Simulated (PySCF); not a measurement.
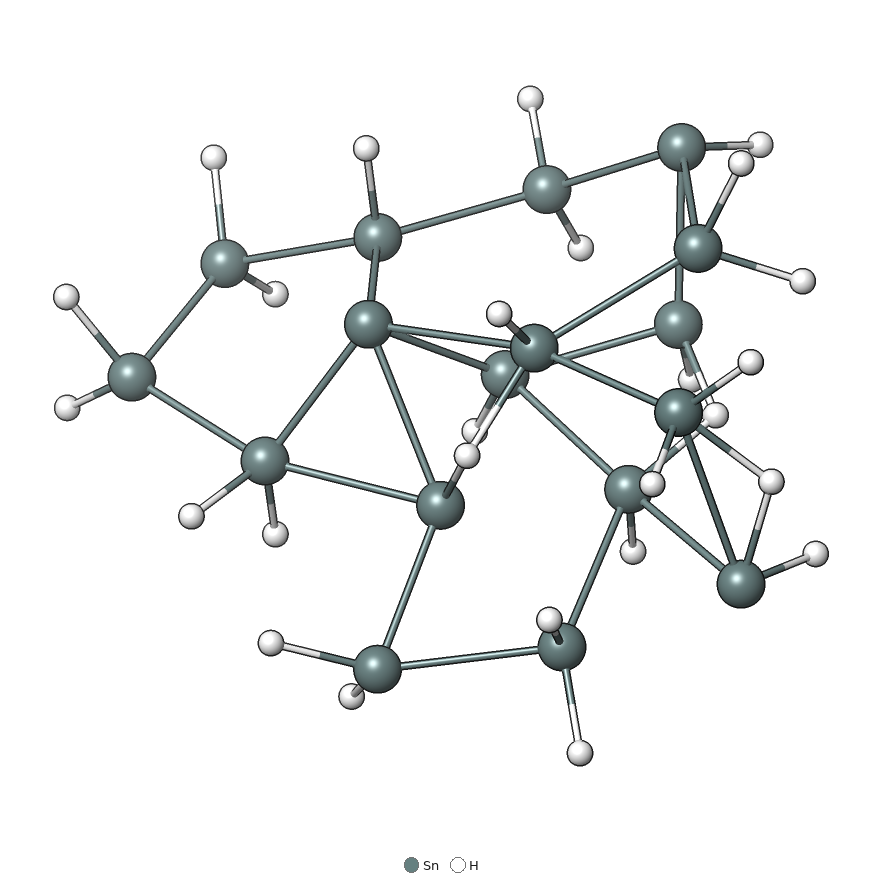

The geometry was computed by an optimisation with GFN1-xTB. No frequency run is at hand to confirm it as a minimum. Properties computed with PBE/def2-SVP, gas phase, core potentials on Sn (PySCF 2.14.0). Excitations: vertical, linear response.

What does the calculation give?

The species is Sn₁₇H₂₆.
- dipole moment: 1.36 D
- HOMO energy (Kohn–Sham orbital): −4.88 eV
- LUMO energy (Kohn–Sham orbital): −3.73 eV
- HOMO–LUMO gap: 1.15 eV
- mean static polarisability: 915.3 bohr³
- lowest vertical singlet excitation: 1.28 eV
- its oscillator strength: 0.009

The geometry is semi-empirical. Around Sn such bond lengths and angles can be off by a tenth of an ångström or more and by several degrees, and values that hang on the shape move with them.

The TDDFT PBE/def2-SVP run behind this (43 atoms in its input) took 4.3 min on 2 threads of Arm Neoverse N1, with a peak memory of 1.6 GiB. The host was shared, so the time is rough.
